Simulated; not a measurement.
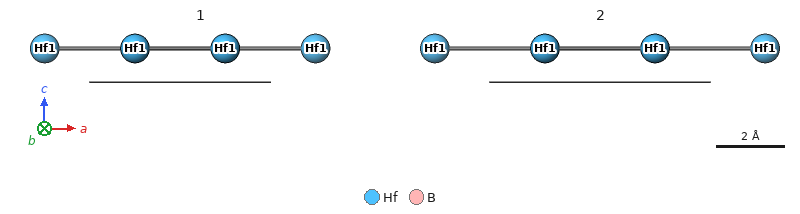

Two geometries of a free-standing layer of HfB (a generated structure, set up in Pmmm) (coarse preliminary run), drawn at one scale. One is the start of a relaxation, the other its converged end. A ball-and-stick model of the 2 × 2 repeat of the cell, outlined in the plane, without the vacuum, seen along the b axis.

Computed with an electronic-structure code, DFT PBE, scalar-relativistic, plane waves, PAW. Settings: plane-wave cutoff 420 eV; k-point mesh 6 × 4 × 1; occupations gaussian; smearing width 0.1 eV; no spin polarisation; cell and atoms relaxed; force threshold 0.04 eV/Å; at most 70 steps.

Which one is relaxed?

Answer. Structure 1 is the relaxed one. After 5 accepted moves (6 points after the start) the energy has fallen by 265 meV per atom. All forces vanish by symmetry, so only the cell relaxes. At 1 point the geometry stayed and the basis and grid were re-selected for the new cell (energy shift of 0.8 meV per atom at most each time). No atom moves by more than 0.005 Å relative to the cell and the layer's centre. In the plane the drawn cell goes a 6.534 → 5.356 Å (−18.0 %), b 9.240 → 9.058 Å (−2.0 %). Among the contacts that change: Hf–Hf 3.267 → 2.678 Å, B–Hf 2.310 → 2.264 Å. The program noted that it reset the height of the cell.

Limits of the set-up: an odd number of electrons was run without spin polarisation, which fails if the electron would localise.

Time and hardware: the PBE cell relaxation behind this (2 atoms in its input) took 36 s (wall time) on one thread of Arm Neoverse V2, with a peak memory of 0.5 GiB. The command was `dft run input.yaml --threads 1 --pin off --max-ram 2048MiB --backend cpu --events-out ev --progress --plain --runs-dir out`. The host was shared, so the time is rough. The program was a development build.
